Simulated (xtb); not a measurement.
# doublet TiCl3F−, step by step

We compute a structure relaxation (doublet TiCl3F−, GFN0-xTB), then vibrational wavenumbers (doublet TiCl3F−, GFN0-xTB) of Cl3FTi. 

Program for the calculation: xtb 6.7.1.

5 further runs of the same task are left out: 1 for a known fault of the program, 1 that didn't finish, 3 set aside as unsound or not needed.

**1. The structure to begin with**

TiCl3F−: 5 atoms, total charge -1, spin state doublet. As SMILES of the parent species, `[F][Ti]([Cl])([Cl])[Cl]`. Geometry: relaxed at PBE0-D4/def2-TZVP. That shape belongs to the parent species and isn't relaxed for this state. The run starts from this shape.

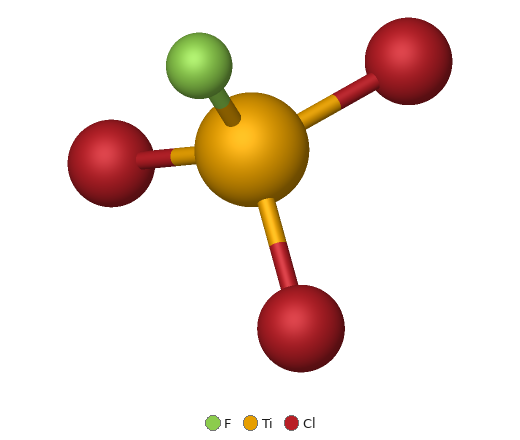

Viewed from a chosen angle; fluorine green, titanium amber, chlorine red.

**2. A geometry optimisation at GFN0-xTB (run 1)**

File xtb.inp:

```
$chrg -1
$spin 1
$end
```

File struc.tmol:

```
$coord
     -1.886513590214      0.087683292183      2.832699460814  f
     -0.068597058324     -0.022487740883      0.115273293602  ti
      2.908288505799     -2.790369595622      0.590161468721  cl
     -2.434534166355     -1.077143891037     -3.053419472170  cl
      1.575653642713      3.663234092587     -0.563138385138  cl
$end
```

Launch:

```
$ xtb struc.tmol -I xtb.inp --gfn 0 --molden --pop --opt vtight > run.log
```

The log of the run:

```text
* xtb version 6.7.1
[...]
          :  # basis functions                  44          :
[...]
          :  # electrons                        33          :
[...]
 Zeroth order Hamiltonian       ...        0 min,  0.000 sec ( 10.948%)
[...]
   *** GEOMETRY OPTIMIZATION CONVERGED AFTER 9 ITERATIONS ***
[...]
         ::                     SUMMARY                     ::
         :::::::::::::::::::::::::::::::::::::::::::::::::::::
         :: total energy             -19.925807312871 Eh    ::
         :: gradient norm              0.000133269409 Eh/a0 ::
         :: HOMO-LUMO gap              0.000457127164 eV    ::
         ::.................................................::
         :: H0 energy                -18.508060144165 Eh    ::
         :: repulsion energy           0.013524990533 Eh    ::
         :: electrostat energy        -1.429369701111 Eh    ::
         :: -> Gsolv                   0.000000000000 Eh    ::
         ::    -> Gsasa                0.000000000000 Eh    ::
         ::    -> Gshift               0.000000000000 Eh    ::
         :: dispersion energy         -0.001902458128 Eh    ::
         :: short-range corr.          0.000000000000 Eh    ::
         :: add. restraining           0.000000000000 Eh    ::
         :: total charge              -1.000000000000 e     ::
         :::::::::::::::::::::::::::::::::::::::::::::::::::::
[...]
        17        0.5022           -0.2925257              -7.9600 (HOMO)
        18        0.4978           -0.2925089              -7.9596 (LUMO)
[...]
     #   Z          covCN         q      C6AA      α(0)
     1   9 f        0.663    -0.411    13.728     4.270
     2  22 ti       2.909     0.996   203.778    31.518
     3  17 cl       0.749    -0.528   114.377    16.346
     4  17 cl       0.749    -0.528   114.377    16.346
     5  17 cl       0.749    -0.528   114.379    16.346
[...]
     #   Z sym  total        # sym  WBO       # sym  WBO       # sym  WBO
 ---------------------------------------------------------------------------
     1   9 f    0.747 --     2 ti   0.732
     2  22 ti   2.507 --     1 f    0.732     5 cl   0.592     4 cl   0.591
                             3 cl   0.591
     3  17 cl   0.613 --     2 ti   0.591
     4  17 cl   0.613 --     2 ti   0.591
     5  17 cl   0.613 --     2 ti   0.592
 ---------------------------------------------------------------------------
[...]
          | TOTAL ENERGY              -19.925807312871 Eh   |
          | GRADIENT NORM               0.000133269409 Eh/α |
          | HOMO-LUMO GAP               0.000457127164 eV   |
           -------------------------------------------------
[...]
```

Standard error:

```text
normal termination of xtb
```

Run time: 0.054 s. Hardware: 1 thread of Intel Xeon Platinum 8375C at 2.90GHz (Ice Lake), shared host.

Steps, from the record of the run:

```
step  energy from the first frame kept (eV)
   0                                 0.0000
   1                                -0.2160
   2                                -0.2945
   3                                -0.3114
   4                                -0.3130
   5                                -0.3137
   6                                -0.3139
   7                                -0.3140
   8                                -0.3140
```

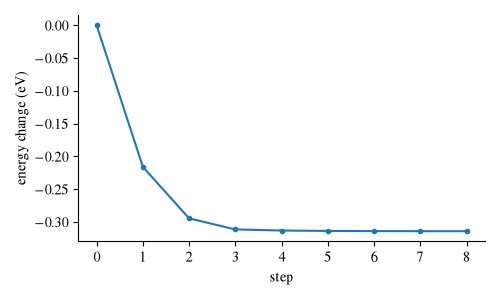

Energy along the run.

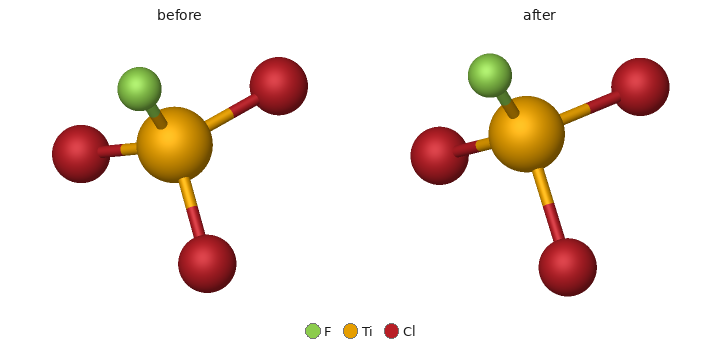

Before and after, at one scale.

After the run. Bond lengths: F1–Ti2 1.814 Å, Ti2–Cl3 2.356 Å, Ti2–Cl4 2.356 Å, Ti2–Cl5 2.355 Å. Angles: F1–Ti2–Cl3 118.2°, F1–Ti2–Cl4 118.2°, F1–Ti2–Cl5 118.2°, Cl3–Ti2–Cl4 99.5°, Cl3–Ti2–Cl5 99.5°, Cl4–Ti2–Cl5 99.5°.

**3. Anion: the harmonic vibrations at GFN0-xTB (hess scc accuracy 0.1) (run 2)**

File input.inp:

```
$chrg -1
$spin 1
$hess
   sccacc=0.1
$end
```

File mol.coord:

```
$coord
     -2.206614298464      0.106145916420      3.311272601876  f
     -0.301430214139     -0.007861260678      0.463134078623  ti
      3.127477838994     -2.844000023039      0.340264086000  cl
     -2.299248673093     -1.103656748565     -3.360840118124  cl
      1.774112680321      3.710288273090     -0.832235385285  cl
$end
```

Launch:

```
$ xtb mol.coord --gfn 0 --molden --pop --hess --input input.inp | tee mol.out
```

The log of the run:

```text
* xtb version 6.7.1
[...]
          :  # basis functions                  44          :
[...]
          :  # electrons                        33          :
[...]
 Zeroth order Hamiltonian       ...        0 min,  0.000 sec ( 12.350%)
[...]
         ::                     SUMMARY                     ::
         :::::::::::::::::::::::::::::::::::::::::::::::::::::
         :: total energy             -19.925807312577 Eh    ::
         :: gradient norm              0.000133699535 Eh/a0 ::
         :: HOMO-LUMO gap              0.000458873096 eV    ::
         ::.................................................::
         :: H0 energy                -18.508060159057 Eh    ::
         :: repulsion energy           0.013524995578 Eh    ::
         :: electrostat energy        -1.429369690530 Eh    ::
         :: -> Gsolv                   0.000000000000 Eh    ::
         ::    -> Gsasa                0.000000000000 Eh    ::
         ::    -> Gshift               0.000000000000 Eh    ::
         :: dispersion energy         -0.001902458568 Eh    ::
         :: short-range corr.          0.000000000000 Eh    ::
         :: add. restraining           0.000000000000 Eh    ::
         :: total charge              -1.000000000000 e     ::
         :::::::::::::::::::::::::::::::::::::::::::::::::::::
[...]
        17        0.5022           -0.2925256              -7.9600 (HOMO)
        18        0.4978           -0.2925088              -7.9596 (LUMO)
[...]
     #   Z          covCN         q      C6AA      α(0)
     1   9 f        0.663    -0.411    13.728     4.270
     2  22 ti       2.909     0.996   203.778    31.518
     3  17 cl       0.749    -0.528   114.377    16.346
     4  17 cl       0.749    -0.528   114.378    16.346
     5  17 cl       0.749    -0.528   114.379    16.346
[...]
 projected vibrational frequencies (cm⁻¹)
eigval :       -0.00    -0.00    -0.00    -0.00     0.00     0.00
eigval :     -127.30  -126.50    55.72    56.03    69.13   108.12
eigval :      108.22   160.55   474.15
 reduced masses (amu)
   1: 35.51   2: 34.09   3: 35.39   4: 35.05   5: 36.08   6: 33.57   7: 36.84   8: 36.76
   9: 37.67  10: 37.71  11: 37.59  12: 30.14  13: 30.17  14: 36.71  15: 26.40
 IR intensities (km·mol⁻¹)
   1:  2.84   2:  2.48   3:  3.74   4:  2.78   5:  4.40   6:  2.09   7: 17.05   8: 16.99
[...]
          | TOTAL ENERGY              -19.925807312577 Eh   |
          | TOTAL ENTHALPY            -19.914931470514 Eh   |
          | TOTAL FREE ENERGY         -19.958045988016 Eh   |
          | GRADIENT NORM               0.000133699535 Eh/α |
[...]
```

Standard error:

```text
normal termination of xtb
```

Wall time 0.11 s (1 thread of Intel Xeon Platinum 8375C at 2.90GHz (Ice Lake), shared host).

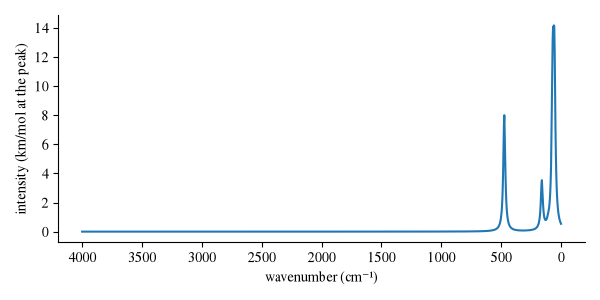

Harmonic infrared spectrum, unscaled, lines broadened by 10 cm⁻¹.

**4. Results**

| quantity | value |
| --- | --- |
| run 1, GFN0-xTB: total energy at the end | -19.92581 Eh |
| run 1, GFN0-xTB: HOMO energy (partly filled) | -7.96 eV |
| run 1, GFN0-xTB: LUMO energy | -7.96 eV |
| run 1, GFN0-xTB: dispersion energy | -4.99 kJ/mol |
| run 1, GFN0-xTB: mean polarisability (D4 model) | 84.8 bohr³ |
| anion: total energy | -19.92581 Eh |
| anion: HOMO energy (partly filled) | -7.96 eV |
| anion: LUMO energy | -7.96 eV |
| anion: dispersion energy | -4.99 kJ/mol |
| anion: mean polarisability (D4 model) | 84.8 bohr³ |
| anion: lowest harmonic wavenumber | 127i cm⁻¹ (imaginary) |
| anion: highest harmonic wavenumber | 474 cm⁻¹ |

What this shows: The optimisation (run 1, GFN0-xTB) took 9 steps and changed the energy by -0.314 eV. 2 modes are imaginary (lowest 127i cm⁻¹): a higher-order saddle point.
